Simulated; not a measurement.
# Gap series from Pb(100) / 4.75 Å vacuum / Pb(100)

The current across several gaps between the same faces, first Pb(100) / 4.75 Å vacuum / Pb(100).

Method: plane-wave DFT, LDA, PAW files; density and current solved under bias between two reservoirs (Landauer), atoms on ideal sites; PAW set soft_1.

**1. The starting structure**

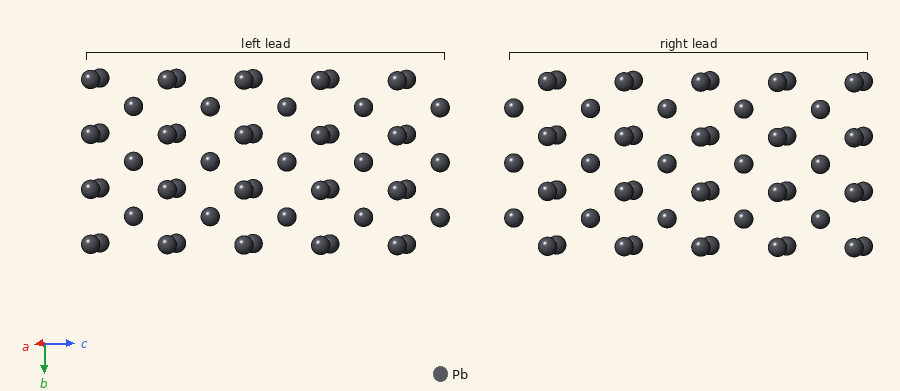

The cell as given, from the side, with the c axis across the page (lead dark grey). 1×3×1 cells are drawn. Some periodic images of atoms are drawn too.

The cell holds 20 atoms: 20 Pb. Cell: a = 3.501 Å, b = 3.501 Å, c = 63.307 Å, α = 90.0°, β = 90.0°, γ = 90.0°. It derives from Pb. Regions: left lead, 10 atoms (10 Pb); right lead, 10 atoms (10 Pb). Vacuum lies along c.

**2. The sweep at 4.75 Å**

The density is solved on a 6×6 mesh with one point along the slab's normal, since vacuum closes the cell; the transmission takes a finer 16×16 mesh, because tunnelling weighs small parts of the zone. The current is taken at 300 K, and the energy step of 0.036 eV resolves that Fermi function; the density is filled with the wider smearing of 0.1 eV, which the coarser mesh needs. The outer part of each lead acts as a reservoir.

input.yaml

```yaml
crystal:
  lattice:
    - [3.5007442523, 0.0, 0.0]
    - [0.0, 3.5007442523, 0.0]
    - [0.0, 0.0, 63.3072]
  atoms:
    - { symbol: Pb, position: [0.0, 0.0, 0.1105719413] }
    - { symbol: Pb, position: [0.5, 0.5, 0.1496733389] }
    - { symbol: Pb, position: [0.0, 0.0, 0.1887747365] }
    - { symbol: Pb, position: [0.5, 0.5, 0.2278761342] }
    - { symbol: Pb, position: [0.0, 0.0, 0.2669775318] }
    - { symbol: Pb, position: [0.5, 0.5, 0.3060789294] }
    - { symbol: Pb, position: [0.0, 0.0, 0.345180327] }
    - { symbol: Pb, position: [0.5, 0.5, 0.3842817247] }
    - { symbol: Pb, position: [0.0, 0.0, 0.4233831223] }
    - { symbol: Pb, position: [0.5, 0.5, 0.4624845199] }
    - { symbol: Pb, position: [0.5, 0.5, 0.5375154801] }
    - { symbol: Pb, position: [0.0, 0.0, 0.5766168777] }
    - { symbol: Pb, position: [0.5, 0.5, 0.6157182753] }
    - { symbol: Pb, position: [0.0, 0.0, 0.654819673] }
    - { symbol: Pb, position: [0.5, 0.5, 0.6939210706] }
    - { symbol: Pb, position: [0.0, 0.0, 0.7330224682] }
    - { symbol: Pb, position: [0.5, 0.5, 0.7721238658] }
    - { symbol: Pb, position: [0.0, 0.0, 0.8112252635] }
    - { symbol: Pb, position: [0.5, 0.5, 0.8503266611] }
    - { symbol: Pb, position: [0.0, 0.0, 0.8894280587] }
kpoints:
  mp_grid: { grid: [6, 6, 1] }
hamiltonian:
  xc: lda
  pseudopotentials: { kind: paw, paw: { folder: soft_1 }, xc_functional: pbe }
scf:
  occupations: { method: fermi_dirac, width: 0.1 }
  max_iter: 80
output:
  current_voltage:
    leads: [[4, 6], [14, 16]]
    bias: [0.6]
    kmesh: [16, 16]
    de: 0.036
    electrode_ends: [9, 10]
  write_potential: true
  write_density: true
  volumetric_format: npy
  elf: true
```

Started as:

```sh
dft run input.yaml --threads 4 --pin off --max-ram 15360MiB --backend cpu --events-out ev --progress --plain --runs-dir out
```

Numbers of over 12 decimals in the logs are rounded to 6 here.

Output:

```text
Engine: dft, aarch64-unknown-linux-gnu
Pseudopotentials: kind: paw
Pseudopotential: Pb, paw, valence charge 14, recommended cutoff 420 eV (normal), soft_1/Pb.paw
Functional definition: SPW92
  exchange = slater_x
  correlation = pw_c
Crystal: 20 atoms, lattice volume = 775.843 Å³
Basis set: ecut = 420 eV, 15087 PW (Γ)
Bands: 168, of which v1, the nominal top of the filled ones, is band 140 counted from 1 (139 counted from 0)
Symmetry: 16 space group operations
Space group: P4/mmm (ITA 123), of the structure as read, at distance tolerance 9.2e-5 Å
k-points: 10 of 36
Non-local potential: Pb, projectors of the file, l = 0: 2, l = 1: 2, l = 2: 2, l = 3: 1
PAW form: soft (Blöchl's): semilocal exchange-correlation on the pseudo side does not see the compensation charge
PAW frozen core: Pb, regenerated for the run's functional, and the local potential with it (the file was generated under x = pbe(κ = 0.804, μ = 0.219515), c = pbe(β = 0.066725))
PAW one-centre angular grid: Pb, 590 points (default); XC on 64 Gauss nodes
Initial density: superposition of atomic densities (neutral atoms: chi_scale 0, normalization atom)
Initial wavefunctions: pseudopotential atomic-orbital guess
Functional: x = slater, c = lda
iter 1 solved again at ethr=2.70e-3 eV; its pass at ethr=3.10e-3 eV (dr2=7.55e0 eV) is discarded
SCF iter   1: F=—  HF=-232081.411776 eV  |F-HF|=—  |Δ(HF+E_count)|=         —  Δρ=9.41e-3  dr2=7.82e0  ethr=2.70e-3  ⟨swp⟩=1.2  Hψ=8445  notcnv=0
preconditioner: auto → LDOS  [metal: Δε(μ)=0.092 eV  Ē_g=15.636 eV  σ=0.100 eV  W_gap=0.22  n_scr=162 (ndim 8)  ℏωp=22.3 eV  f_vac=0.185  D(μ)=12.86/eV (n_scr^D=34)  β→1.0]
SCF iter   2: F=—  HF=-232080.946229 eV  |F-HF|=—  |Δ(HF+E_count)|=   4.66e-1  Δρ=6.79e-3  dr2=1.04e0  ethr=2.70e-3  ⟨swp⟩=3.9  Hψ=4004  notcnv=0  defer=19
SCF iter   3: F=—  HF=-232080.820252 eV  |F-HF|=—  |Δ(HF+E_count)|=   1.26e-1  Δρ=1.42e-3  dr2=5.38e-2  ethr=3.70e-4  ⟨swp⟩=2.1  Hψ=3340  notcnv=0  defer=61
SCF iter   4: F=—  HF=-232080.811553 eV  |F-HF|=—  |Δ(HF+E_count)|=   8.70e-3  Δρ=4.33e-4  dr2=4.21e-3  ethr=1.92e-5  ⟨swp⟩=2.1  Hψ=2938  notcnv=0  defer=61
SCF iter   5: F=—  HF=-232080.811216 eV  |F-HF|=—  |Δ(HF+E_count)|=   3.37e-4  Δρ=1.77e-4  dr2=3.33e-4  ethr=1.50e-6  ⟨swp⟩=2.1  Hψ=2852  notcnv=0  defer=61
SCF iter   6: F=—  HF=-232080.811156 eV  |F-HF|=—  |Δ(HF+E_count)|=   6.00e-5  Δρ=2.12e-5  dr2=8.06e-6  ethr=1.19e-7  ⟨swp⟩=2.1  Hψ=2900  notcnv=0  defer=61
SCF iter   7: F=—  HF=-232080.811585 eV  |F-HF|=—  |Δ(HF+E_count)|=   4.29e-4  Δρ=4.43e-6  dr2=5.41e-7  ethr=2.88e-9  ⟨swp⟩=2.4  Hψ=2993  notcnv=0  defer=61
SCF iter   8: F=-232080.811585 eV  HF=-232080.811585 eV  |F-HF|=6.61e-8  |Δ(HF+E_count)|=   3.49e-8  Δρ=1.91e-6  dr2=7.66e-8  ethr=3.57e-11  ⟨swp⟩=8.5  Hψ=7198  notcnv=0
SCF 1 converged in 8 iterations: F = -232080.811585 eV  dr2 = 7.66e-8
  greatest PAW one-centre occupation: 0.979 electrons in one spin orbital (limit 2), on the Pb atom at site 10 (counted from 0), in its partial waves of l = 2
bias +0 V, iteration  1: dr2 1.04e-2 eV, mean Fermi level 7.6347 eV
bias +0 V, iteration  2: dr2 4.47e-4 eV, mean Fermi level 7.6364 eV
bias +0 V, iteration  3: dr2 1.63e-4 eV, mean Fermi level 7.6364 eV
bias +0 V, iteration  4: dr2 1.49e-5 eV, mean Fermi level 7.6365 eV
bias +0 V, iteration  5: dr2 1.95e-6 eV, mean Fermi level 7.6365 eV
bias +0 V, iteration  6: dr2 2.61e-8 eV, mean Fermi level 7.6365 eV
bias +0.6 V, iteration  1: dr2 1.67e2 eV, mean Fermi level 7.6046 eV
bias +0.6 V, iteration  2: dr2 2.09e1 eV, mean Fermi level 7.6332 eV
bias +0.6 V, iteration  3: dr2 2.61e-1 eV, mean Fermi level 7.6413 eV
bias +0.6 V, iteration  4: dr2 2.38e-2 eV, mean Fermi level 7.6391 eV
bias +0.6 V, iteration  5: dr2 1.07e-3 eV, mean Fermi level 7.6390 eV
bias +0.6 V, iteration  6: dr2 8.03e-5 eV, mean Fermi level 7.6389 eV
bias +0.6 V, iteration  7: dr2 1.25e-4 eV, mean Fermi level 7.6388 eV
bias +0.6 V, iteration  8: dr2 2.74e-5 eV, mean Fermi level 7.6388 eV
bias +0.6 V, iteration  9: dr2 2.27e-6 eV, mean Fermi level 7.6388 eV
bias +0.6 V, iteration 10: dr2 1.24e-7 eV, mean Fermi level 7.6388 eV
bias +0.6 V, iteration 11: dr2 4.76e-9 eV, mean Fermi level 7.6388 eV
transmission: 158 of 1530 steps passed
transmission: 306 of 1530 steps passed
[...]
transmission: 1530 of 1530 steps passed
WARN: The output density's exchange-correlation potential varies sharply where the density is thin. Do not read a vacuum level from v_tot or v_xc, or from such a field of the output density. On a cell that repeats whose density bears no net charge and no dipole along the vacuum's axis use v_es (v_loc + v_h of the components); under efield.dipole_correction with no amplitude use v_es + v_field, which holds any externa [...]
SCF converged after 8 iterations
Free energy (F): -232080.811585 eV
Harris-Foulkes:  -232080.811585 eV  (|F-HF|=6.61e-8)
Internal energy: -232080.343729 eV  (E = F + TS)
E sigma→0 (E₀):  -232080.577657 eV
Entropy (-TS):   -0.467855 eV (-23.393 meV/atom)
Fermi energy:    7.633904 eV
--- Per-component energies (eV) ---
  E_band       = -1664.772522
  E_kinetic    = 5871.499510
  E_local      = -191796.495459  (includes V_loc(G=0)·N_el)
  E_nonlocal   = 6184.379048
  E_hartree    = 93142.051152
  E_xc         = -4087.289750
  E_vxc        = -2776.835200  (∫ρ·V_xc dr)
  E_paw        = -201784.383398  (= ΣΔE_a)
  E_vpaw       = -5431.426839  (= ΣTr[D̂ρ^β])
  E_aug_tail   = -0.000138  (compensation charges beyond the density's cutoff)
  E_ewald      = 60391.447784
  E_core_change = -1.552481  (= ΣΔE_core)
  E_smearing   = -0.467855  (= −TS)
  E_closure    = -0.000000  (closes the sum)
  Σ components = -232080.811585   (vs F -232080.811585, Δ=0.00e0)
--- Band table (eV; the first three rows and the last of 10) ---
  k-point 0: bands = [... 136 lower, 9.8346, 9.8346, 9.8366, 9.8366, 10.1967, 10.1967, 10.2014, 10.2014, ... 24 higher]
  k-point 1: bands = [... 136 lower, 8.4341, 8.5536, 8.9193, 9.0233, 9.2496, 9.4052, 9.8882, 9.9906, ... 24 higher]
  k-point 2: bands = [... 136 lower, 6.9192, 6.9634, 7.1370, 7.3019, 7.8052, 7.8813, 8.1973, 8.3475, ... 24 higher]
  k-point 9: bands = [... 136 lower, 5.9585, 5.9585, 5.9733, 5.9733, 6.6167, 6.6167, 6.6384, 6.6384, ... 24 higher]
--- Current–voltage curve ---
  leads      : [4, 6] from 7.00 to 29.28 and [14, 16] from 34.03 to 56.31 Å, reservoirs outside 21.18 and 42.13
  electrodes : end at 29.28 and 34.03 Å
  density    : 213 bands, filled at a thermal energy of 1.000e-1 eV; current at 300 K
  bias (V)   current (A)   every other point   every other energy   edges, levels   drop (V)   electrons moved   misfit (meV)   iterations
        +0      0.0000e0            0.0000e0             0.0000e0        0.0000e0     +0.000            0.00e0           47.2   6
      +0.6     1.2246e-5           1.2896e-5            1.2252e-5       2.1444e-9     +0.540           1.48e-2           54.9   11
  At 0 V the conductance is 2.2450e-5 S, 1.8319e14 S/m².
```

Wall time 7.1 min (4 threads of Arm Neoverse V2, shared host); peak memory 4.9 GiB; 25 min of CPU time.

Numbers from this step:

| Item | Value |
| --- | --- |
| free energy | -232080.8116 eV |
| energy at zero smearing | -232080.5777 eV |
| Fermi energy | 7.634 eV |
| conductance at 0 V | 1.83e14 S/m² |
| conductance at 0 V per cell | 0.2897 G₀ |
| current at 0.6 V | 1.22e-5 A |
| voltage drop at 0.6 V | 0.5397 V |
| cell area | 12.26 Å² |
| I/V at the lowest positive bias, per cell | 0.2634 G₀ |

Cell area 12.255 Å². Table of current through one cell, I by bias:

```csv
bias (V),"current through one cell, I (μA)"
0.000,0
0.600,12.2
```

Curves for up to five of the biases; the window between the two Fermi levels is ±V/2. Table of transmission per spin, zone mean by energy, zero at the mean Fermi level; read off at these points:

```csv
energy (eV),0 V,0.6 V
-0.576,-,0.223
-0.432,-,0.236
-0.324,-,0.237
-0.180,0.276,0.237
-0.072,0.286,0.254
0.000,0.290,0.292
0.072,0.294,0.277
0.180,0.342,0.276
0.324,-,0.293
0.432,-,0.313
0.576,-,0.339
```

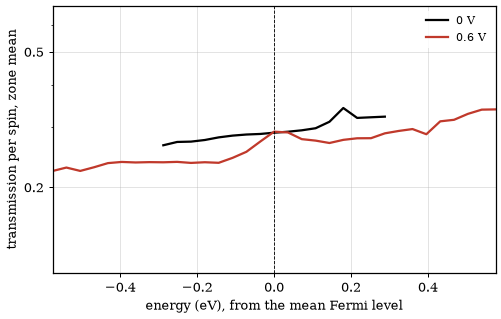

Transmission per spin, zone mean against energy.

Table of open channels of the leads at 0 V, zone mean by energy, zero at the Fermi level:

```csv
energy (eV),channels left,channels right
-0.288,1.48,1.48
-0.252,1.53,1.53
-0.216,1.53,1.53
-0.180,1.53,1.53
-0.144,1.53,1.53
-0.108,1.53,1.53
-0.072,1.53,1.53
-0.036,1.53,1.53
0.000,1.56,1.56
0.036,1.56,1.56
0.072,1.53,1.53
0.108,1.53,1.53
0.144,1.62,1.62
0.180,1.62,1.62
0.216,1.64,1.64
0.252,1.61,1.61
0.288,1.58,1.58
```

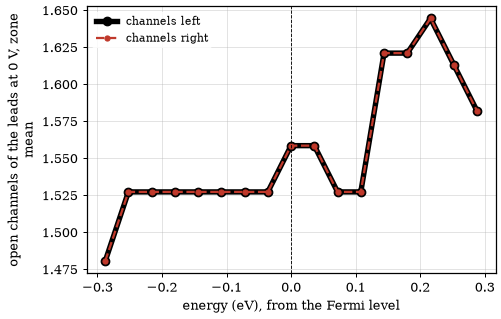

Open channels of the leads at 0 V, zone mean against energy.

Hartree potential energy less that at 0 V, planar mean, 0.6 V against z:

```csv
z (Å),"Hartree potential energy less that at 0 V, planar mean, 0.6 V (eV)"
0,-0.0045
5,0.269
10,0.299
15,0.290
20,0.274
25,0.264
30,0.247
35,-0.269
40,-0.265
45,-0.268
50,-0.292
55,-0.297
60,-0.191
```

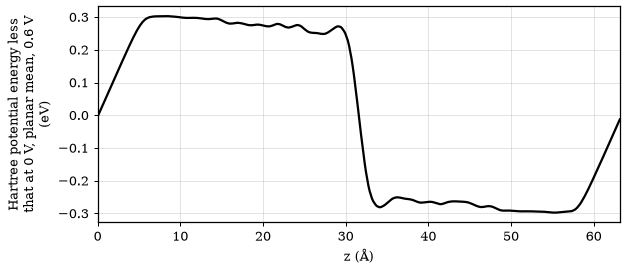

Hartree potential energy less that at 0 V, planar mean, 0.6 V, plotted against z.

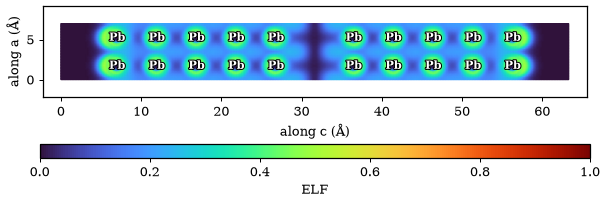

ELF in the ca plane at fractional y = 0.000, with atoms of Pb within 0.2 Å of it. It is the smooth field of the valence electrons, not physical close to the nuclei. The map starts off the cell's origin, so that atoms lie inside it.

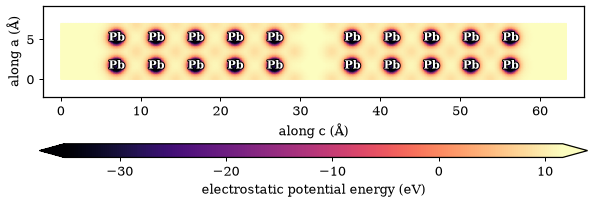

Electrostatic potential energy in the ca plane at fractional y = 0.000, with atoms of Pb within 0.2 Å of it. With pseudopotentials it is smooth inside the atoms' cores, unlike the true potential. The map starts off the cell's origin, so that atoms lie inside it.

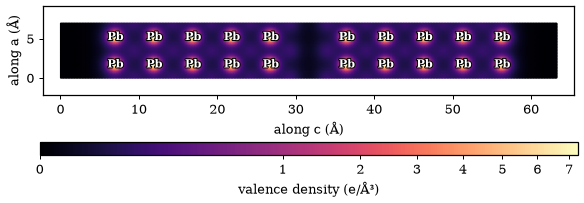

Valence density in the ca plane at fractional y = 0.000, with atoms of Pb within 0.2 Å of it. It is the smooth field of the valence electrons, not physical close to the nuclei. The map starts off the cell's origin, so that atoms lie inside it. The colour scale is stretched toward low values.

I/V at 0.6 V is 0.2634 G0 per cell.

By hand: at 0.6 V the transmission averages 0.264 per spin between −V/2 and V/2, so I ≈ G0 T V = 7.748×10⁻⁵ S × 0.264 × 0.6 V = 1.2e-5 A, against 1.2e-5 A from the program's sum.

**3. Gap of 6.5 Å, plane to plane**

The electrodes are moved to 6.5 Å; the physical settings stay.

The cell differs from the one that the last finished run ended in (c 63.307 → 65.057 Å).

input.yaml

```yaml
crystal:
  lattice:
    - [3.5007442523, 0.0, 0.0]
    - [0.0, 3.5007442523, 0.0]
    - [0.0, 0.0, 65.0572]
  atoms:
    - { symbol: Pb, position: [0.0, 0.0, 0.1075976218] }
    - { symbol: Pb, position: [0.5, 0.5, 0.1456472151] }
    - { symbol: Pb, position: [0.0, 0.0, 0.1836968083] }
    - { symbol: Pb, position: [0.5, 0.5, 0.2217464016] }
    - { symbol: Pb, position: [0.0, 0.0, 0.2597959949] }
    - { symbol: Pb, position: [0.5, 0.5, 0.2978455882] }
    - { symbol: Pb, position: [0.0, 0.0, 0.3358951815] }
    - { symbol: Pb, position: [0.5, 0.5, 0.3739447748] }
    - { symbol: Pb, position: [0.0, 0.0, 0.411994368] }
    - { symbol: Pb, position: [0.5, 0.5, 0.4500439613] }
    - { symbol: Pb, position: [0.5, 0.5, 0.5499560387] }
    - { symbol: Pb, position: [0.0, 0.0, 0.588005632] }
    - { symbol: Pb, position: [0.5, 0.5, 0.6260552252] }
    - { symbol: Pb, position: [0.0, 0.0, 0.6641048185] }
    - { symbol: Pb, position: [0.5, 0.5, 0.7021544118] }
    - { symbol: Pb, position: [0.0, 0.0, 0.7402040051] }
    - { symbol: Pb, position: [0.5, 0.5, 0.7782535984] }
    - { symbol: Pb, position: [0.0, 0.0, 0.8163031917] }
    - { symbol: Pb, position: [0.5, 0.5, 0.8543527849] }
    - { symbol: Pb, position: [0.0, 0.0, 0.8924023782] }
kpoints:
  mp_grid: { grid: [6, 6, 1] }
hamiltonian:
  xc: lda
  pseudopotentials: { kind: paw, paw: { folder: soft_1 }, xc_functional: pbe }
scf:
  occupations: { method: fermi_dirac, width: 0.1 }
  max_iter: 80
output:
  current_voltage:
    leads: [[4, 6], [14, 16]]
    bias: [0.6]
    kmesh: [16, 16]
    de: 0.036
    electrode_ends: [9, 10]
  write_potential: true
  write_density: true
  volumetric_format: npy
```

Output:

```text
[...]
Crystal: 20 atoms, lattice volume = 797.290 Å³
Basis set: ecut = 420 eV, 15541 PW (Γ)
Bands: 168, of which v1, the nominal top of the filled ones, is band 140 counted from 1 (139 counted from 0)
Symmetry: 16 space group operations
[...]
k-points: 10 of 36
[...]
k-point 9: bands = [... 136 lower, 5.6556, 5.6556, 5.6566, 5.6566, 6.3163, 6.3163, 6.3178, 6.3178, ... 24 higher]
--- Current–voltage curve ---
[...]
electrodes : end at 29.28 and 35.78 Å
  density    : 213 bands, filled at a thermal energy of 1.000e-1 eV; current at 300 K
[...]
+0.6     6.6380e-7           6.9050e-7            6.6265e-7      2.4689e-10     +0.595           1.19e-2           49.5   10
  At 0 V the conductance is 1.1743e-6 S, 9.5823e12 S/m².
[key lines of the parts left out:]
SCF converged after 8 iterations
Free energy (F): -232080.717938 eV
Fermi energy:    7.325941 eV
```

Run time: 7.3 min. Hardware: 4 threads; peak memory 4.5 GiB.

This step gave:

* free energy: -232080.7179 eV
* energy at zero smearing: -232080.4852 eV
* Fermi energy: 7.326 eV
* conductance at 0 V: 9.58e12 S/m²
* conductance at 0 V per cell: 0.01516 G₀
* current at 0.6 V: 6.64e-7 A
* voltage drop at 0.6 V: 0.5948 V
* I/V at the lowest positive bias, per cell: 0.01428 G₀

Cell area 12.255 Å². Table of current through one cell, I by bias:

```csv
bias (V),"current through one cell, I (μA)"
0.000,0
0.600,0.664
```

I/V at 0.6 V is 0.01428 G0 per cell, against 0.2634 at 4.75 Å.

[end of part 1 of 2]

[Logs are printed without paths, hosts, clocks, repeated set-up lines and the standing remarks that a program may print on its own settings, such as how far it seeks lower states.]

[Hosts, paths, dates, database ids (printed as entryN), source tags and the programs' standing remarks are cut or masked in the printed files.]
